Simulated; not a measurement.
# How bonds meet in amorphous Si₇Ge₃

Amorphous Si₇Ge₃ at 3.21 g/cm³. The cell comes from a melt at 3500 K, run with Tersoff's potential (1989) and cooled to 700 K at 30 K/ps. After that cell and atoms were relaxed with PBE, which took the density from 3.16 to 3.21 g/cm³.

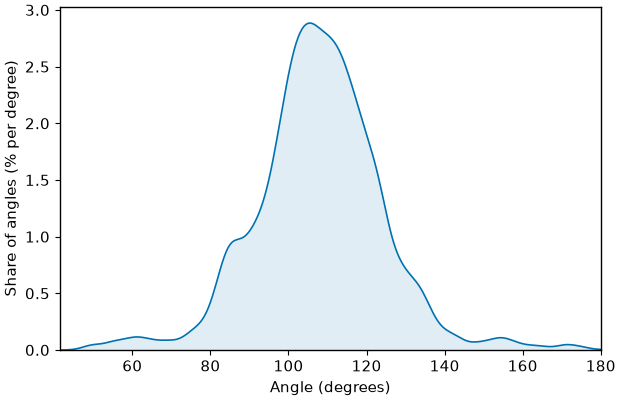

The bond angles average 107.9° with a standard deviation of 16.3°; 88 % of the atoms have four neighbours, 12 % five and 1 % six. The curve is smoothed by 2.5°.

Values given without a source come from calculations.

The run (cell relaxation, PBE, Si7Ge3, 120 atoms, k-mesh 1×1×1, cutoff 420 eV) took 9.6 min on 8 threads of Intel Xeon Platinum 8259CL at 2.50GHz (Skylake/Cascade Lake), shared host.
